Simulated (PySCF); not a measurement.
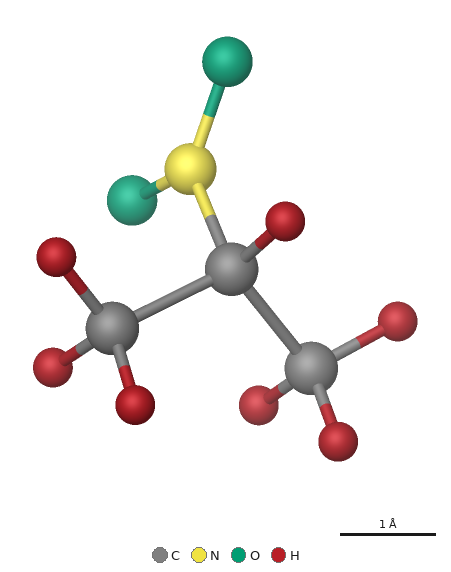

C3H7NO2, before the relaxation. The picture is a ball-and-stick view, seen at a tilt.

The start comes from GFN2-xTB. Its atoms were then displaced at random by about 0.01 Å.

These are results of PBE0-D3(BJ)/def2-SVP geometry optimisation, gas phase in PySCF 2.14.0, density-fitted response routines, not measurements.

```xyz
13

C    -0.9072   -1.0690    0.0250
C    -0.1735    0.2210   -0.3459
C     1.3157   -0.0130   -0.4149
N    -0.3969    1.2402    0.7089
O    -0.9655    2.2596    0.3618
O    -0.0970    0.9686    1.8352
H    -0.5986   -1.3989    0.9989
H    -1.9840   -0.8544    0.0413
H    -0.7280   -1.8117   -0.6953
H    -0.5433    0.6513   -1.2686
H     1.5494   -0.7772   -1.1374
H     1.7019   -0.3450    0.5706
H     1.8330    0.9117   -0.6901
```

Where does the relaxation end?

O5 moves most after the best rigid fit: 0.13 Å. Largest moves by element: O 0.13 Å, H 0.08 Å, N 0.04 Å, C 0.03 Å. Some distances before and after: C1–H9 1.050 → 1.099 Å, C2–N4 1.484 → 1.512 Å, C1–H7 1.074 → 1.099 Å, C1–C2 1.530 → 1.515 Å. Among the angles between lasting bonds that change: C2–C1–H8 108.0° → 111.4°, C1–C2–C3 110.7° → 113.6°, N4–C2–H10 106.3° → 103.6°. Over 6 geometry steps the energy falls by 0.141 eV.

Final geometry:

```xyz
13

C    -0.9232   -1.0645    0.0410
C    -0.1666    0.1937   -0.3319
C     1.3359   -0.0017   -0.4153
N    -0.4381    1.2572    0.7082
O    -0.8543    2.3217    0.3177
O    -0.2005    0.9706    1.8589
H    -0.5845   -1.4366    1.0179
H    -2.0065   -0.8814    0.0892
H    -0.7403   -1.8400   -0.7165
H    -0.5564    0.6345   -1.2588
H     1.5683   -0.7375   -1.1985
H     1.7258   -0.3726    0.5435
H     1.8461    0.9397   -0.6657
```

The end point in the same view:

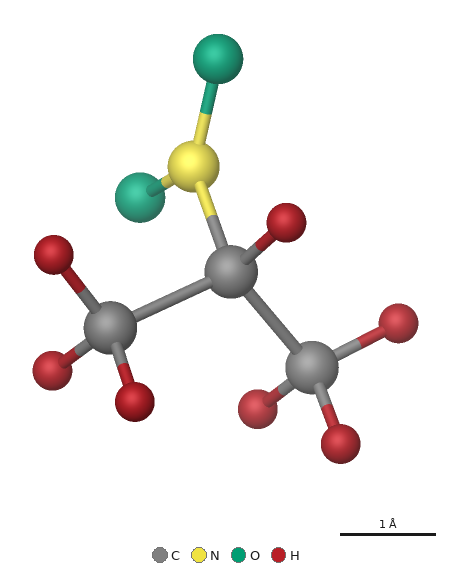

Run time: the PBE0-D3(BJ)/def2-SVP geometry optimisation behind this (13 atoms in its input) took 29 s of wall time on one thread of Arm Neoverse V2, with a peak memory of 0.5 GiB. The host was shared with other jobs, which can slow a run.
